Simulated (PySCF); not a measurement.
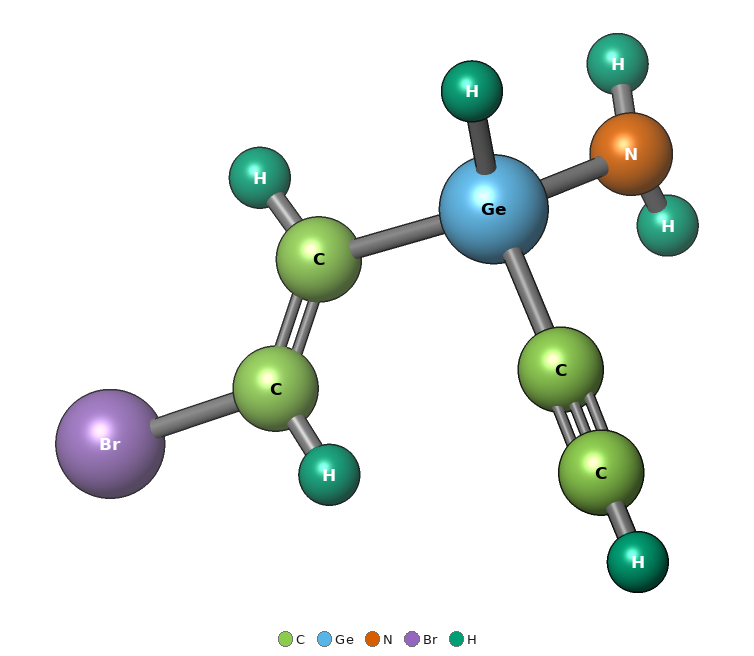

The computed structure is the end point of a GFN2-xTB optimisation. No frequency run is at hand to confirm it as a minimum. Level of theory: ωB97X-D/def2-SVPD, gas phase (PySCF 2.14.0). Excitations: vertical, linear response.

Estimate the lowest vertical singlet excitation.

5.93 eV.

Estimate the dipole moment.

1.11 D.

Give the HOMO–LUMO gap at this level.

10.14 eV.

Estimate the mean static polarisability.

106.6 bohr³.

The geometry is semi-empirical. Around Br, Ge such bond lengths and angles can be off by a tenth of an ångström or more and by several degrees, and values that hang on the shape move with them.

Time and hardware: a run of the TDDFT wB97X-D/def2-SVPD calculation behind this (13 atoms in its input) took 2 min of wall time on one thread of Arm Neoverse N1, with a peak memory of 1 GiB. The host was shared, so the time is rough.
